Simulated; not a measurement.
# Thickness series of a ZrN/ZnO/HfB2 junction, part 4 of 6

How fast does the current through ZrN/ZnO/HfB2 fall with each added layer? The lower electrode is ZrN rock salt(111), the upper one HfB2 AlB2(0001); the barrier is ZnO wurtzite(0001) (whole bilayers). In the first transport cell, after relaxation, the nearest pair of electrode and barrier is Zr–O at 2.08 Å, along the normal, at the lower face and B–Zn at 2.78 Å, at a slant, at the upper one. All share a net of side 3.271 Å, which strains the lower electrode by +0.6 %, the upper one by +3.8 % and the barrier by -0.6 %, against typed lattice constants near PBE's. The first steps treat the bulk electrodes alone.

PBE DFT, plane waves, PAW files (the session's first sound run).

So far, transmission at the Fermi level (a spin, zone mean): step 5 (the open system: T(E)) 0.0299.

### 6. Conductance, atomic planes in the barrier 4, gap between the electrodes 7.58 Å

Level of this step: PBE DFT, plane waves, PAW files; ballistic transmission by layer matching between semi-infinite leads.

System of this step: ZrN/ZnO/HfB2. The cell holds 42 atoms: 8 Zr, 7 N, 2 O, 2 Zn, 16 B and 7 Hf. Cell: a = 3.271 Å, b = 3.271 Å, c = 63.707 Å, α = 90.0°, β = 90.0°, γ = 120.0°. Regions: left electrode, 15 atoms (8 Zr and 7 N); barrier, 4 atoms (2 O and 2 Zn); right electrode, 23 atoms (16 B and 7 Hf). Vacuum lies along c.

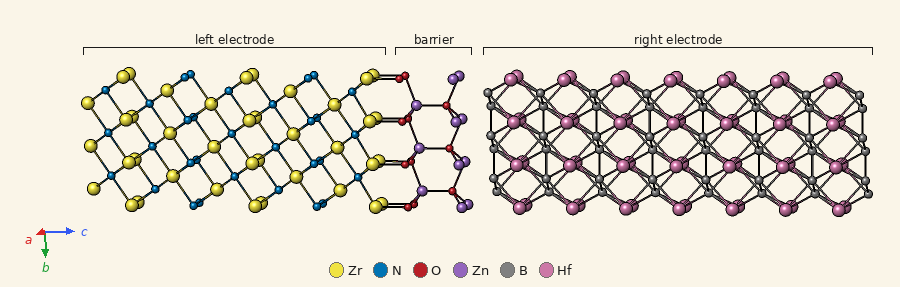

The cell of this step (zirconium yellow, nitrogen blue, oxygen red, zinc purple, boron grey, hafnium pink). Bonds to atoms that aren't drawn are left out. 1×3×1 cells are drawn. Some periodic images of atoms are drawn too.

The conductance needs T(E) within ten thermal energies of the Fermi level, on steps under 1.5 kT, and a finer mesh (30×30), since the current can rest on few wavevectors.

Input file input.yaml:

```yaml
crystal:
  lattice:
    - [3.271, 0.0, 0.0]
    - [-1.6355, 2.8327690958, 0.0]
    - [0.0, 0.0, 63.7070919327]
  atoms:
    - { symbol: Zr, position: [0.33333333, 0.66666667, 0.1098778768] }
    - { symbol: "N", position: [0.66666667, 0.33333333, 0.1305835855] }
    - { symbol: Zr, position: [0.0, 0.0, 0.1512892942] }
    - { symbol: "N", position: [0.33333333, 0.66666667, 0.1719950028] }
    - { symbol: Zr, position: [0.66666667, 0.33333333, 0.1927007115] }
    - { symbol: "N", position: [0.0, 0.0, 0.2134064202] }
    - { symbol: Zr, position: [0.33333333, 0.66666667, 0.2341121289] }
    - { symbol: "N", position: [0.66666667, 0.33333333, 0.2548178375] }
    - { symbol: Zr, position: [0.0, 0.0, 0.2755235462] }
    - { symbol: "N", position: [0.33333333, 0.66666667, 0.2962292549] }
    - { symbol: Zr, position: [0.66666667, 0.33333333, 0.3169349635] }
    - { symbol: "N", position: [0.0, 0.0, 0.3376406722] }
    - { symbol: Zr, position: [0.33333333, 0.66666667, 0.3583463809] }
    - { symbol: "N", position: [0.66666667, 0.33333333, 0.3790520896] }
    - { symbol: Zr, position: [0.0, 0.0, 0.3967954261] }
    - { symbol: O, position: [0.0, 0.0, 0.4294305672] }
    - { symbol: Zn, position: [0.33333333, 0.66666667, 0.440747685] }
    - { symbol: O, position: [0.33333333, 0.66666667, 0.4711520702] }
    - { symbol: Zn, position: [0.0, 0.0, 0.4836756732] }
    - { symbol: B, position: [0.33333333, 0.66666667, 0.5159779049] }
    - { symbol: B, position: [0.66666667, 0.33333333, 0.5157281068] }
    - { symbol: Hf, position: [0.0, 0.0, 0.5418067267] }
    - { symbol: B, position: [0.33333333, 0.66666667, 0.5686002187] }
    - { symbol: B, position: [0.66666667, 0.33333333, 0.5686002187] }
    - { symbol: Hf, position: [0.0, 0.0, 0.5953937108] }
    - { symbol: B, position: [0.33333333, 0.66666667, 0.6221872028] }
    - { symbol: B, position: [0.66666667, 0.33333333, 0.6221872028] }
    - { symbol: Hf, position: [0.0, 0.0, 0.6489806948] }
    - { symbol: B, position: [0.33333333, 0.66666667, 0.6757741869] }
    - { symbol: B, position: [0.66666667, 0.33333333, 0.6757741869] }
    - { symbol: Hf, position: [0.0, 0.0, 0.7025676789] }
    - { symbol: B, position: [0.33333333, 0.66666667, 0.729361171] }
    - { symbol: B, position: [0.66666667, 0.33333333, 0.729361171] }
    - { symbol: Hf, position: [0.0, 0.0, 0.756154663] }
    - { symbol: B, position: [0.33333333, 0.66666667, 0.782948155] }
    - { symbol: B, position: [0.66666667, 0.33333333, 0.782948155] }
    - { symbol: Hf, position: [0.0, 0.0, 0.8097416471] }
    - { symbol: B, position: [0.33333333, 0.66666667, 0.8365351391] }
    - { symbol: B, position: [0.66666667, 0.33333333, 0.8365351391] }
    - { symbol: Hf, position: [0.0, 0.0, 0.8633286311] }
    - { symbol: B, position: [0.33333333, 0.66666667, 0.8901221232] }
    - { symbol: B, position: [0.66666667, 0.33333333, 0.8901221232] }
kpoints:
  mp_grid: { grid: [12, 12, 1] }
scf:
  occupations: { method: fermi_dirac, width: 0.1 }
  max_iter: 150
hamiltonian:
  xc: pbe
output:
  transmission:
    kmesh: [30, 30]
    e_range: [-0.26, 0.27]
    de: 0.0375
    leads: [[6, 8], [30, 33]]
```

The run is started by

```console
$ dft run input.yaml --threads 4 --pin off --max-ram 10240MiB --backend cpu --events-out ev --progress --plain --runs-dir out
```

Numbers of over 12 decimals in the logs are rounded to 6 here.

Output:

```text
[...]
Crystal: 42 atoms, lattice volume = 590.309 Å³
Basis set: ecut = 420 eV, 11757 PW (Γ)
Bands: 241, of which v1, the nominal top of the filled ones, is band 199 counted from 1 (198 counted from 0)
Symmetry: 6 space group operations
[...]
k-points: 19 of 144 (time reversal used)
[...]
SCF iter   1: F=—  HF=-156517.646145 eV  |F-HF|=—  |Δ(HF+E_count)|=         —  Δρ=1.06e-2  dr2=7.61e1  ethr=1.77e-3  ⟨swp⟩=8.1  Hψ=20611  notcnv=0  defer=64
[...]
SCF iter  12: F=-156517.106665 eV  HF=-156517.106665 eV  |F-HF|=7.10e-9  |Δ(HF+E_count)|=   2.74e-9  Δρ=8.64e-7  dr2=1.05e-8  ethr=2.52e-11  ⟨swp⟩=17.9  Hψ=18035  notcnv=0
SCF 1 converged in 12 iterations: F = -156517.106665 eV  dr2 = 1.05e-8
[...]
transmission: 414 of 4095 steps passed
transmission: 819 of 4095 steps passed
[...]
transmission: 4095 of 4095 steps passed
SCF converged after 12 iterations
Free energy (F): -156517.106665 eV
[...]
Internal energy: -156516.731282 eV  (E = F + TS)
E sigma→0 (E₀):  -156516.918974 eV
Entropy (-TS):   -0.375382 eV (-8.938 meV/atom)
Fermi energy:    12.735654 eV
[...]
--- Band table (eV; the first three rows and the last of 19) ---
  k-point 0: bands = [... 195 lower, 12.6039, 12.6585, 12.6585, 12.6846, 12.8051, 12.9657, 12.9674, 12.9674, ... 38 higher]
  k-point 1: bands = [... 195 lower, 12.6094, 12.7640, 12.7876, 12.8847, 12.9118, 12.9886, 13.1391, 13.1908, ... 38 higher]
  k-point 2: bands = [... 195 lower, 12.1678, 12.3958, 12.7469, 12.8582, 12.9889, 13.0985, 13.2056, 13.2309, ... 38 higher]
  k-point 18: bands = [... 195 lower, 12.6896, 12.8985, 13.1062, 13.1062, 13.2442, 13.3316, 13.4132, 13.5347, ... 38 higher]
--- Transmission ---
  basis      : 85 plane waves across, 45 finite elements along
  points     : 91, standing for a mesh of 30 x 30
  filling    : by the input's occupations and mesh, since the crystals that have channels conduct as metals do. If one of these is a semiconductor, that mesh has misplaced its level
[...]
filled         : 3.4 meV under the level at which it is neutral
    channels       : 1.393333e0 a spin
    conductance    : 1.1506e15 S/m² at 300 K; may be off by some 0.0 % by where its bands' edges are placed, 2.4 % from the k-mesh, 0.1 % from the distance to neutral
    slowest decay  : 0.2926 /Å at (0.3333, 0.3333)
  crystal 1  : B2Hf1, at the sites [30, 33], period 3.4139 Å, over 23.90 Å; its Hamiltonian steps by up to 43.3 meV: too much for a lead, lay more layers or, if its atoms are ordered, name the step of that order
[...]
filled         : 109.4 meV under the level at which it is neutral
    channels       : 2.766667e-1 a spin
[...]
slowest decay  : 0.0309 /Å at (0.3333, 0.1667)
  junction   : crystal 0 to crystal 1, 17.40 to 42.90 Å
    transmission   : 1.338453e-2 a spin
    conductance    : 1.1833e13 S/m² at 300 K (1.5029e13 on every other point, 1.1891e13 on every other energy)
    error estimate : 0.5 % from the energy spacing and 0.9 % from band edges of the leads and from resonances (wavevectors taken as independent; lower de), 27.4 % from the k-mesh, 46.1 % from the steps of its leads' Hamiltonians or their offsets (lay more layers), 19.8 % from the distance to neutral
    resistance     : 8.1836e-2 Ω µm² beyond half of each lead's own
```

The job ended after 4.1 min (4 threads of Arm Neoverse V2, shared host; peak memory 4.2 GiB).

Numbers from this step:

- free energy: -156517.1067 eV
- Fermi energy: 12.74 eV
- transmission at the Fermi level (a spin, zone mean): 0.01338
- channels of the lower lead: 1.393
- channels of the upper lead: 0.2767
- potential step in the lower lead: 31.4 meV
- ballistic conductance of the lower lead: 1.15e15 S/m²
- potential step in the upper lead: 43.3 meV
- ballistic conductance of the upper lead: 2.23e14 S/m²
- junction conductance: 1.18e13 S/m²
- error estimates by source, in the log's order: 0.5, 0.9, 27.4, 46.1, 19.8 %
- resistance-area product beyond the leads: 0.08184 Ω um²

One spin. Transmission, zone mean against energy, zero at the Fermi level:

```tsv
energy (eV)	transmission, zone mean
-0.260	0.0109
-0.223	0.0122
-0.185	0.0154
-0.147	0.0147
-0.110	0.0145
-0.072	0.0158
-0.035	0.0115
0.003	0.0134
0.040	0.0152
0.077	0.0168
0.115	0.0173
0.152	0.0172
0.190	0.0182
0.228	0.0213
0.265	0.0194
```

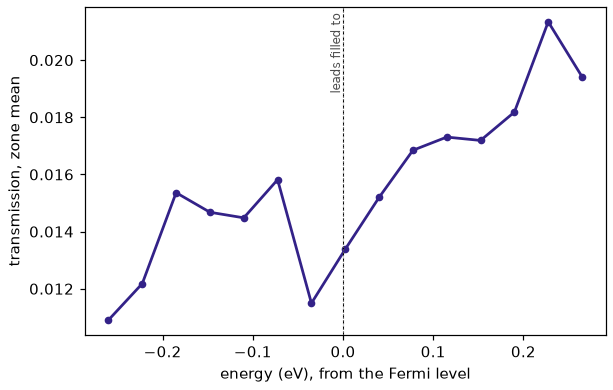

Transmission, zone mean, plotted against energy.

One spin. Table of open channels, zone mean by energy, zero at the Fermi level:

```tsv
energy (eV)	lower lead	upper lead
-0.260	1.24	0.188
-0.223	1.27	0.161
-0.185	1.27	0.163
-0.147	1.29	0.197
-0.110	1.29	0.237
-0.072	1.33	0.277
-0.035	1.34	0.223
0.003	1.39	0.277
0.040	1.39	0.283
0.077	1.42	0.297
0.115	1.43	0.31
0.152	1.44	0.357
0.190	1.47	0.437
0.228	1.49	0.41
0.265	1.51	0.437
```

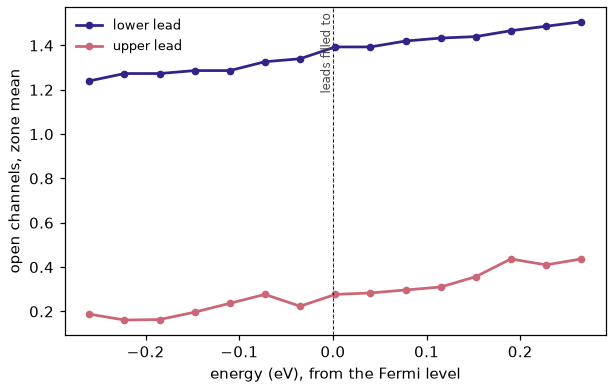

Open channels, zone mean against energy.

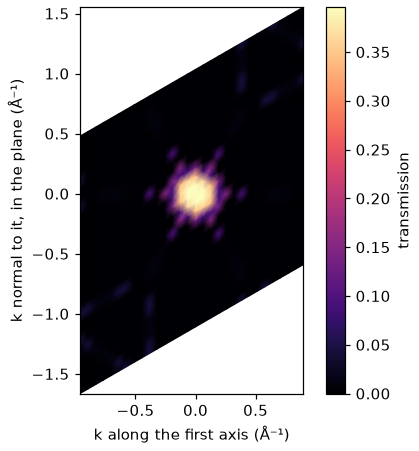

Transmission over k1 and k2. At 0.0025 eV from the Fermi level.

G = 1.2e13 S/m² (1/G = 0.0845 Ω µm²). The largest error estimate is 46 %, from the leads' potential steps. In the worse lead the potential repeats within 43 meV, which the program flags as too much for a lead, so G carries that doubt. By hand, Landauer's formula with T at one energy: G = (e²/h) ΣT / A = 3.874e-5 S × 0.0268 / 9.266 Å² = 1.1e13 S/m², with T summed over both spins. The printed value averages T over the Fermi window and is 1.1 times this.

### 7. Conductance, 46 atoms

System of this step: ZrN/ZnO/HfB2. The cell holds 46 atoms: 8 Zr, 7 N, 4 O, 4 Zn, 16 B and 7 Hf. Its edges and angles: a = 3.271 Å, b = 3.271 Å, c = 69.082 Å, α = 90.0°, β = 90.0°, γ = 120.0°. Regions: left electrode, 15 atoms (8 Zr and 7 N); barrier, 8 atoms (4 O and 4 Zn); right electrode, 23 atoms (16 B and 7 Hf). Vacuum lies along c.

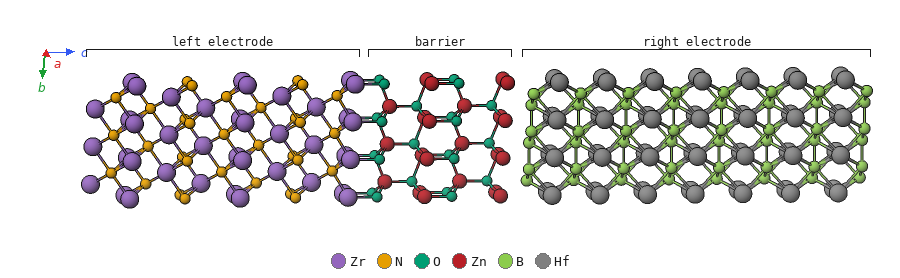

The cell of this step (zirconium purple, nitrogen orange, oxygen teal, zinc red, boron green, hafnium grey). Bonds to atoms that aren't drawn are left out. 1×3×1 cells are drawn. Some periodic images of atoms are drawn too.

Barrier layers are added or taken out in the middle, and the relaxed faces stay.

Input file input.yaml:

```yaml
crystal:
  lattice:
    - [3.271, 0.0, 0.0]
    - [-1.6355, 2.8327690958, 0.0]
    - [0.0, 0.0, 69.0816250788]
  atoms:
    - { symbol: Zr, position: [0.33333333, 0.66666667, 0.1013294055] }
    - { symbol: "N", position: [0.66666667, 0.33333333, 0.1204242152] }
    - { symbol: Zr, position: [0.0, 0.0, 0.1395190249] }
    - { symbol: "N", position: [0.33333333, 0.66666667, 0.1586138347] }
    - { symbol: Zr, position: [0.66666667, 0.33333333, 0.1777086444] }
    - { symbol: "N", position: [0.0, 0.0, 0.1968034541] }
    - { symbol: Zr, position: [0.33333333, 0.66666667, 0.2158982638] }
    - { symbol: "N", position: [0.66666667, 0.33333333, 0.2349930735] }
    - { symbol: Zr, position: [0.0, 0.0, 0.2540878832] }
    - { symbol: "N", position: [0.33333333, 0.66666667, 0.273182693] }
    - { symbol: Zr, position: [0.66666667, 0.33333333, 0.2922775027] }
    - { symbol: "N", position: [0.0, 0.0, 0.3113723124] }
    - { symbol: Zr, position: [0.33333333, 0.66666667, 0.3304671221] }
    - { symbol: "N", position: [0.66666667, 0.33333333, 0.3495619318] }
    - { symbol: Zr, position: [0.0, 0.0, 0.3659248412] }
    - { symbol: O, position: [0.0, 0.0, 0.3960209765] }
    - { symbol: Zn, position: [0.33333333, 0.66666667, 0.4064576254] }
    - { symbol: O, position: [0.33333333, 0.66666667, 0.434496557] }
    - { symbol: Zn, position: [0.0, 0.0, 0.4452401741] }
    - { symbol: O, position: [0.0, 0.0, 0.4734166697] }
    - { symbol: Zn, position: [0.33333333, 0.66666667, 0.484039466] }
    - { symbol: O, position: [0.33333333, 0.66666667, 0.5122963068] }
    - { symbol: Zn, position: [0.0, 0.0, 0.5238455767] }
    - { symbol: B, position: [0.33333333, 0.66666667, 0.5536347028] }
    - { symbol: B, position: [0.66666667, 0.33333333, 0.5534043389] }
    - { symbol: Hf, position: [0.0, 0.0, 0.5774540487] }
    - { symbol: B, position: [0.33333333, 0.66666667, 0.6021630138] }
    - { symbol: B, position: [0.66666667, 0.33333333, 0.6021630138] }
    - { symbol: Hf, position: [0.0, 0.0, 0.6268719788] }
    - { symbol: B, position: [0.33333333, 0.66666667, 0.6515809439] }
    - { symbol: B, position: [0.66666667, 0.33333333, 0.6515809439] }
    - { symbol: Hf, position: [0.0, 0.0, 0.676289909] }
    - { symbol: B, position: [0.33333333, 0.66666667, 0.700998874] }
    - { symbol: B, position: [0.66666667, 0.33333333, 0.700998874] }
    - { symbol: Hf, position: [0.0, 0.0, 0.7257078391] }
    - { symbol: B, position: [0.33333333, 0.66666667, 0.7504168041] }
    - { symbol: B, position: [0.66666667, 0.33333333, 0.7504168041] }
    - { symbol: Hf, position: [0.0, 0.0, 0.7751257692] }
    - { symbol: B, position: [0.33333333, 0.66666667, 0.7998347343] }
    - { symbol: B, position: [0.66666667, 0.33333333, 0.7998347343] }
    - { symbol: Hf, position: [0.0, 0.0, 0.8245436993] }
    - { symbol: B, position: [0.33333333, 0.66666667, 0.8492526644] }
    - { symbol: B, position: [0.66666667, 0.33333333, 0.8492526644] }
    - { symbol: Hf, position: [0.0, 0.0, 0.8739616294] }
    - { symbol: B, position: [0.33333333, 0.66666667, 0.8986705945] }
    - { symbol: B, position: [0.66666667, 0.33333333, 0.8986705945] }
kpoints:
  mp_grid: { grid: [12, 12, 1] }
scf:
  occupations: { method: fermi_dirac, width: 0.1 }
  max_iter: 150
hamiltonian:
  xc: pbe
output:
  transmission:
    kmesh: [30, 30]
    e_range: [-0.26, 0.27]
    de: 0.0375
    leads: [[6, 8], [34, 37]]
```

Output:

```text
[...]
Crystal: 46 atoms, lattice volume = 640.109 Å³
Basis set: ecut = 420 eV, 12735 PW (Γ)
Bands: 263, of which v1, the nominal top of the filled ones, is band 217 counted from 1 (216 counted from 0)
Symmetry: 6 space group operations
[...]
k-points: 19 of 144 (time reversal used)
[...]
SCF iter   1: F=—  HF=-164291.240087 eV  |F-HF|=—  |Δ(HF+E_count)|=         —  Δρ=9.85e-3  dr2=7.44e1  ethr=1.77e-3  ⟨swp⟩=8.3  Hψ=22713  notcnv=0  defer=73
[...]
SCF iter  12: F=-164290.716604 eV  HF=-164290.716604 eV  |F-HF|=5.71e-8  |Δ(HF+E_count)|=   1.14e-8  Δρ=1.59e-6  dr2=7.35e-8  ethr=2.31e-11  ⟨swp⟩=20.9  Hψ=22115  notcnv=0
SCF 1 converged in 12 iterations: F = -164290.716604 eV  dr2 = 7.35e-8
[...]
transmission: 477 of 4732 steps passed
transmission: 953 of 4732 steps passed
[...]
transmission: 4732 of 4732 steps passed
SCF converged after 12 iterations
Free energy (F): -164290.716604 eV
[...]
Internal energy: -164290.333010 eV  (E = F + TS)
E sigma→0 (E₀):  -164290.524807 eV
Entropy (-TS):   -0.383594 eV (-8.339 meV/atom)
Fermi energy:    12.372462 eV
[...]
--- Band table (eV; the first three rows and the last of 19) ---
  k-point 0: bands = [... 213 lower, 12.2412, 12.2563, 12.2963, 12.2963, 12.3804, 12.5505, 12.6058, 12.6058, ... 42 higher]
  k-point 1: bands = [... 213 lower, 12.2359, 12.3813, 12.4013, 12.4996, 12.5436, 12.6163, 12.6445, 12.8276, ... 42 higher]
  k-point 2: bands = [... 213 lower, 11.8060, 12.0119, 12.4526, 12.4792, 12.6264, 12.7219, 12.8428, 12.8681, ... 42 higher]
  k-point 18: bands = [... 213 lower, 12.3265, 12.5133, 12.7431, 12.7431, 12.8813, 12.9685, 13.0485, 13.1715, ... 42 higher]
--- Transmission ---
  basis      : 85 plane waves across, 52 finite elements along
  points     : 91, standing for a mesh of 30 x 30
[...]
filled         : 3.7 meV under the level at which it is neutral
    channels       : 1.393333e0 a spin
[...]
slowest decay  : 0.2927 /Å at (0.3333, 0.3333)
[...]
filled         : 110.3 meV under the level at which it is neutral
    channels       : 2.766667e-1 a spin
[...]
slowest decay  : 0.0312 /Å at (0.3333, 0.1667)
  junction   : crystal 0 to crystal 1, 17.40 to 48.58 Å
    transmission   : 2.195024e-2 a spin
[...]
resistance     : 5.1724e-2 Ω µm² beyond half of each lead's own
```

It took 5 min on 4 threads; peak memory 4.8 GiB; 19 min of CPU time.

This step gave:

| Quantity | Value |
| --- | --- |
| free energy | -164290.7166 eV |
| Fermi energy | 12.37 eV |
| transmission at the Fermi level (a spin, zone mean) | 0.02195 |
| potential step in the lower lead | 31 meV |
| potential step in the upper lead | 69.2 meV |
| junction conductance | 1.84e13 S/m² |
| error estimates by source, in the log's order | 0.7, 0.7, 14.8, 52.9, 33.7 % |
| resistance-area product beyond the leads | 0.05172 Ω um² |

One spin. The transmission, zone mean by energy, zero at the Fermi level:

```tsv
energy (eV)	transmission, zone mean
-0.260	0.00507
-0.223	0.00769
-0.185	0.0118
-0.147	0.0133
-0.110	0.0211
-0.072	0.0174
-0.035	0.0171
0.003	0.0220
0.040	0.0269
0.077	0.0304
0.115	0.0308
0.152	0.0288
0.190	0.0284
0.228	0.0294
0.265	0.0320
```

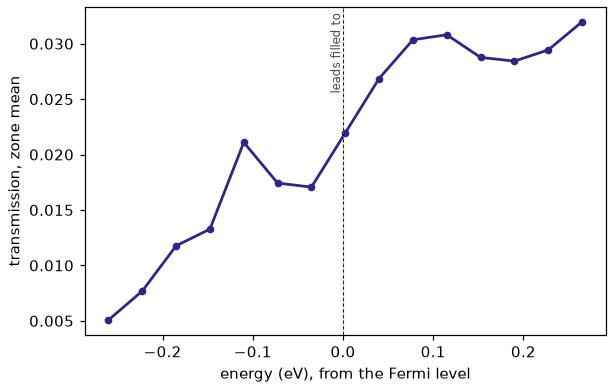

Transmission, zone mean, plotted against energy.

One spin. Open channels, zone mean against energy, zero at the Fermi level:

```tsv
energy (eV)	lower lead	upper lead
-0.260	1.24	0.188
-0.223	1.27	0.161
-0.185	1.27	0.163
-0.147	1.29	0.197
-0.110	1.29	0.237
-0.072	1.33	0.237
-0.035	1.34	0.223
0.003	1.39	0.277
0.040	1.39	0.283
0.077	1.42	0.297
0.115	1.43	0.31
0.152	1.44	0.357
0.190	1.47	0.437
0.228	1.49	0.41
0.265	1.51	0.437
```

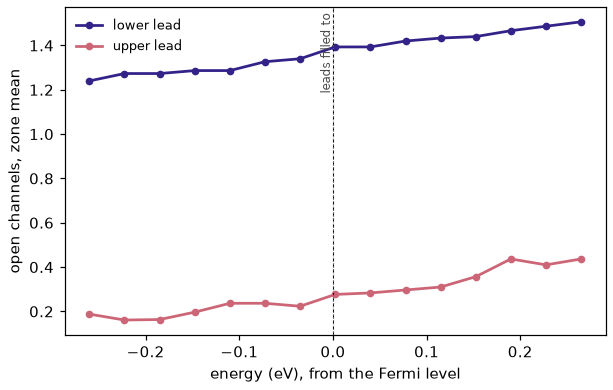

Open channels, zone mean against energy.

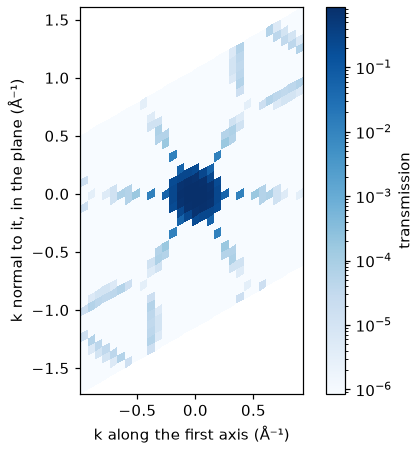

Transmission over k1 and k2. At 0.0025 eV from the Fermi level; zeros and values more than six decades under the largest are shown at that floor.

G = 1.8e13 S/m² (1/G = 0.0544 Ω µm²), 1.6 times the step before of this kind. The largest error estimate is 53 %, from the leads' potential steps. In the worse lead the potential repeats within 69 meV, which the program flags as too much for a lead, so G carries that doubt.

(Part 4 of 6 ends here.)

[Logs are printed without paths, hosts, clocks, repeated set-up lines and the standing remarks that a program may print on its own settings, such as how far it seeks lower states.]

[Hosts, paths, dates, database ids (printed as entryN), source tags and the programs' standing remarks are cut or masked in the printed files.]
